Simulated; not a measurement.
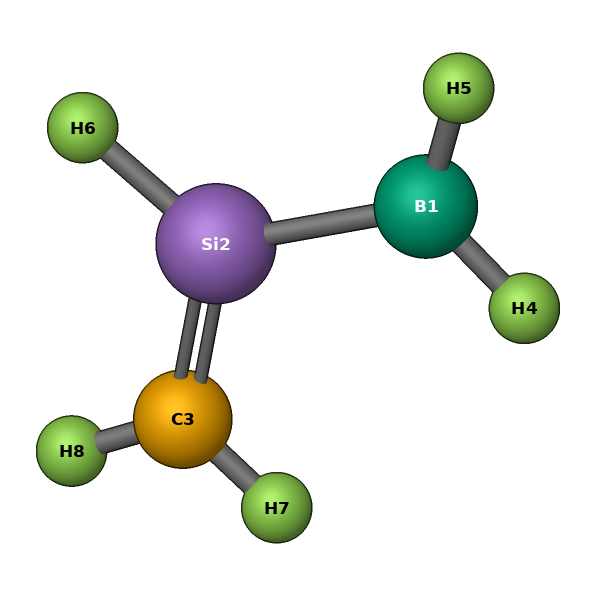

The questions are on Mulliken charges. The geometry was computed by an optimisation with PBE0-D4/def2-TZVP. No frequency run is at hand to confirm it as a minimum. Level of theory: RKS PBE0-D4/def2-TZVP.

Which atom carries the highest charge (most positive or least negative)?

H7, H8 (0.15 e).

And the lowest?

C3 (−0.42 e).

List the Mulliken charges.

```
atom  value (e)
  B1      −0.10
 Si2       0.14
  C3      −0.42
  H4       0.04
  H5       0.04
  H6       0.00
  H7       0.15
  H8       0.15
```

Mulliken values depend strongly on the basis set and can even reverse the polarity of a bond.

The PBE0-D4/def2-TZVP relaxation behind this (8 atoms in its input) took 17 s on 2 threads of Arm Neoverse V1. The host was shared, so the time is rough. The program was a development build.
